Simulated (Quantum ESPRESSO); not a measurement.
# Energy and gap at +3 % biaxial strain: honeycomb BAs, 1 layer

**Set-up.** Quantum ESPRESSO 7.5 driven by ASE, PBE, GBRV ultrasoft, ESM (bc1); atomic heights clamped; cell area 9.918 Å² at zero strain.

| strain (%) | energy (meV a cell) | gap on the mesh (eV) |
| --- | --- | --- |
| −3 | 116.78 | 0.680 |
| −1.5 | 32.16 | 0.719 |
| 0 | 0.00 | 0.753 |
| +1.5 | 13.76 | 0.782 |

To predict: What are energy and gap at +3 %, and how stiff is the sheet?

**Fit.** About zero, E'' = (32.16 + 13.76 − 2 × 0.00)/1.5² = 20.41 meV per %² and E' = (13.76 − 32.16)/3 = −6.13 meV per %. With E = A K ε², where K = (C11 + C22)/2 + C12 (C11 + C12 for a hexagonal sheet), K = 20.41 × 10/(2 × 9.918) × 16.02 = 165 N/m. The parabola gives E(+3 %) = 0.00 + 3 × (−6.13) + 4.5 × 20.41 = 73.4 meV. Continuing the last slope, the gap is 2 × 0.782 − 0.753 = 0.811 eV.

What the calculation gave: E = 67.5 meV and the gap 0.806 eV. The parabola misses by +6.0 meV, too high, since bonds soften under tension. The gap's line misses by +0.005 eV.

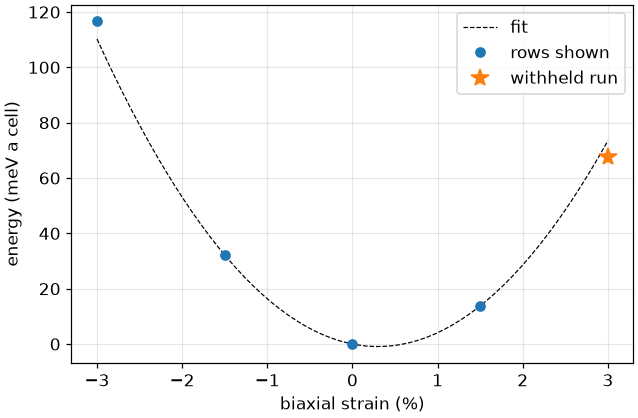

The rows shown, the fit and the withheld run.

Caveats: Clamped heights stiffen sheets with several planes. Semilocal gap, no spin-orbit coupling.

Cost of the run (Quantum ESPRESSO, whole script of 5 runs, PBE, BAs, k-mesh 12×12×1, cutoff 40 Ry): 2.5 min of wall time on 2 MPI ranks of Intel Xeon Platinum 8259CL at 2.50GHz (Skylake/Cascade Lake), shared host.
